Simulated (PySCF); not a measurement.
**C7H20InN (In(NH2Me)Et3): density, localisation and related maps**

Input file:

```
{"job": {"kind": "uv", "xc": "B3LYP", "basis": "def2-SVPD", "ip": false, "nstates": 10}, "charge": 0, "multiplicity": 1}
In    -0.079300    -0.095480    -0.547667
N     -0.185231    -0.025980     1.863909
C      0.440158    -1.176169     2.506225
H     -1.168979     0.049822     2.121864
H      0.256473     0.845383     2.155004
H      0.398088    -1.143713     3.608333
H     -0.055541    -2.096152     2.165041
H      1.493187    -1.236155     2.197542
C      2.116401    -0.198305    -0.672972
C      2.681841     0.176108    -2.039622
H      2.446407    -1.212322    -0.388833
H      2.521951     0.481596     0.098340
H      3.786273     0.145549    -2.069830
H      2.326182    -0.503550    -2.832014
H      2.384034     1.194182    -2.341926
C     -0.989341     1.884198    -0.870586
C     -0.231104     3.028992    -0.208781
H     -2.037614     1.859749    -0.525758
H     -1.042842     2.047641    -1.960737
H     -0.683470     4.018900    -0.402358
H     -0.189759     2.923093     0.890509
H      0.814755     3.083094    -0.554325
C     -1.332615    -1.889621    -0.769485
C     -2.605058    -1.865981     0.069952
H     -0.729793    -2.783895    -0.536093
H     -1.591409    -1.979112    -1.838556
H     -3.242856    -2.754854    -0.087503
H     -2.390648    -1.834668     1.153481
H     -3.229709    -0.984560    -0.152624
```

Run with:

```sh
OMP_NUM_THREADS=2 python probes_run.py task.json out
```

Geometry: PBE0-D3(BJ)/def2-SVP; core potentials replace the inner electrons of In.

Method: B3LYP/def2-SVPD, SCF density, gas phase, scalar-relativistic core potentials on the heavy atoms in PySCF.

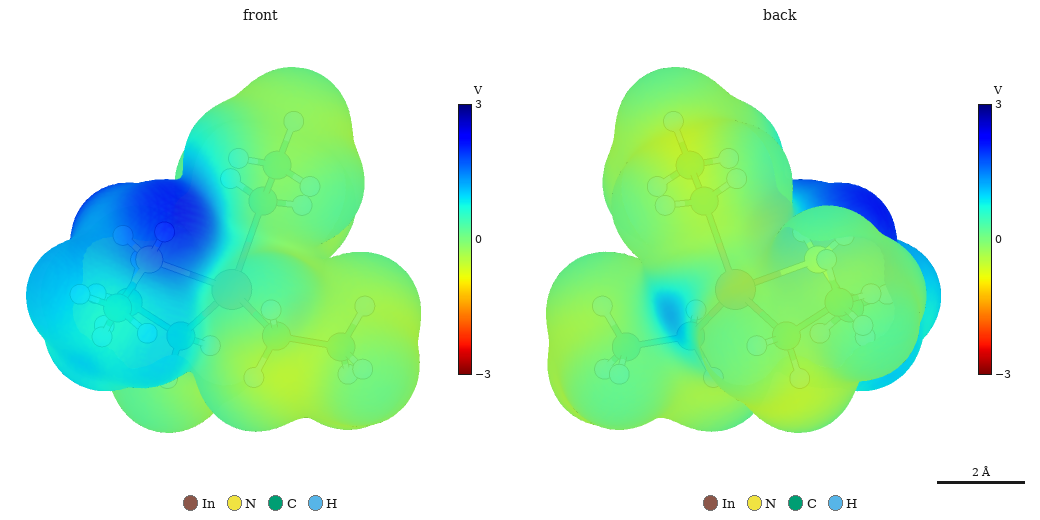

Figure 1. The electrostatic potential painted on the density surface at 0.002 e/bohr³, seen from the front and from behind; red is negative and blue positive.

Question: Describe the electrostatic potential map.

Answer: The most negative region (about −0.6 V) lies over C9, C16 and C23, the most positive (about +2.1 V) over H4 and H5.

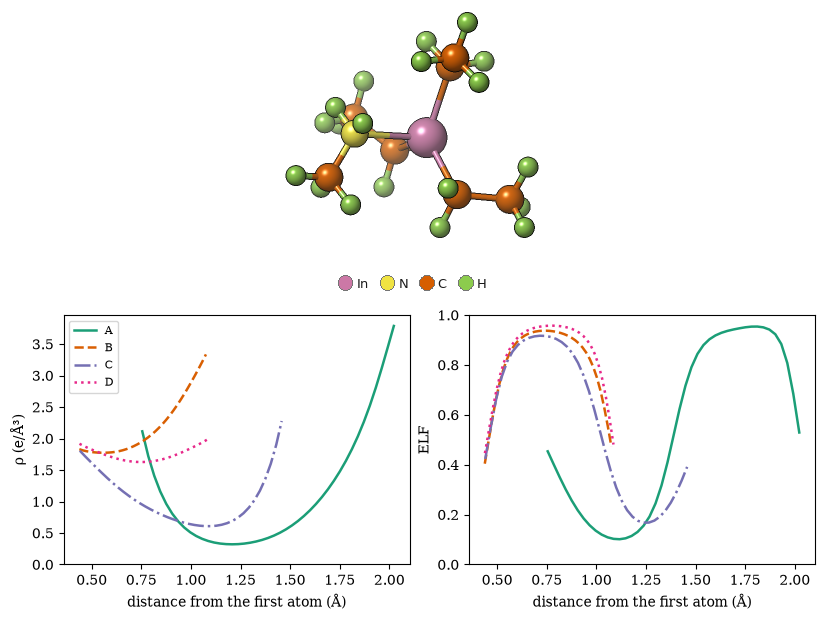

Figure 2. Electron density and ELF along straight lines between neighbouring atoms. The curves leave out the atomic cores. The structure is drawn too.

Question: Which curve belongs to which contact (C–C, C–In, C–N and In–N)? The first atom named is at distance zero.

Answer: Curve A: In–N (2.41 Å): ρ at the midpoint is about 0.32 e/Å³; the ELF is about 0.15 at the midpoint. Curve B: C–N (1.46 Å): the density is about 1.9 e/Å³ at the midpoint; the ELF peaks at about 0.95 between the atoms; localised, covalent bonding. Curve C: C–In (2.20 Å): the density is about 0.61 e/Å³ at the midpoint; the ELF peaks at about 0.90 in the valence shell of C, 0.7 Å from its nucleus, and drops to about 0.15 between the two atoms. Curve D: C–C (1.52 Å): the density is about 1.6 e/Å³ at the midpoint; the ELF peaks at about 0.95 between the atoms, as expected for a shared electron pair.

The TDDFT B3LYP/def2-SVPD run behind this (29 atoms in its input) took 80 s of wall time on 2 threads of Intel Xeon 6975P-C, with a peak memory of 2.3 GiB. The host was shared with other jobs.
